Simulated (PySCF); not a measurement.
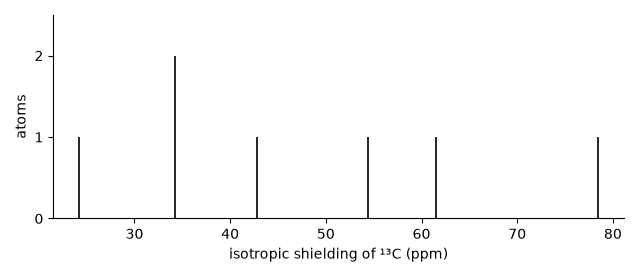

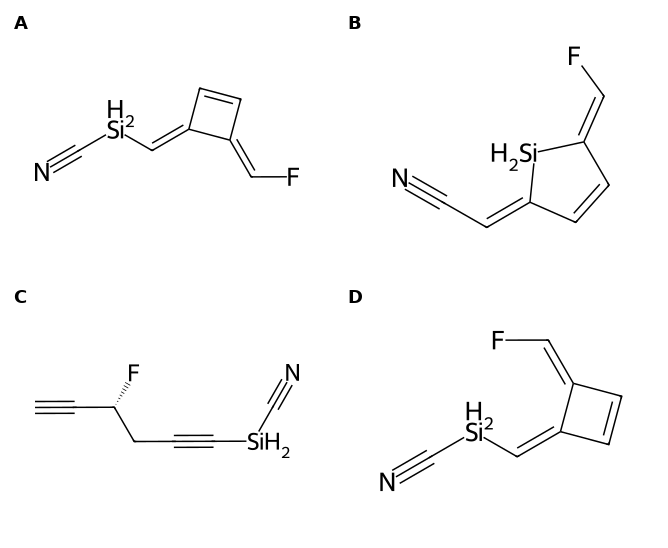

The sticks are computed shieldings of one of the molecules, for one fixed geometry (GFN2-xTB) with near-equal lines merged to their mean. Low shielding means a high chemical shift. Method: GIAO PBE0/pcSseg-1 NMR shielding, non-relativistic, gas phase (PySCF 2.14.0).

Match the spectrum to a structure.

D, `N#C[SiH2]/C=C1C=CC/1=C/F`. Its 7 C atoms give lines at 24.2, 34.3 (2 atoms), 42.8, 54.4, 61.6, 78.4 ppm.

The geometry is semi-empirical. Around Si such bond lengths and angles can be off by a tenth of an ångström or more and by several degrees, and values that hang on the shape move with them.

Cost: 4 timed runs behind this (PBE0/pcSseg-1 NMR shielding; inputs of 16 atoms) needed 70 to 87 s of wall time each, on one thread of Arm Neoverse N1. The hosts were shared, so the times are rough.
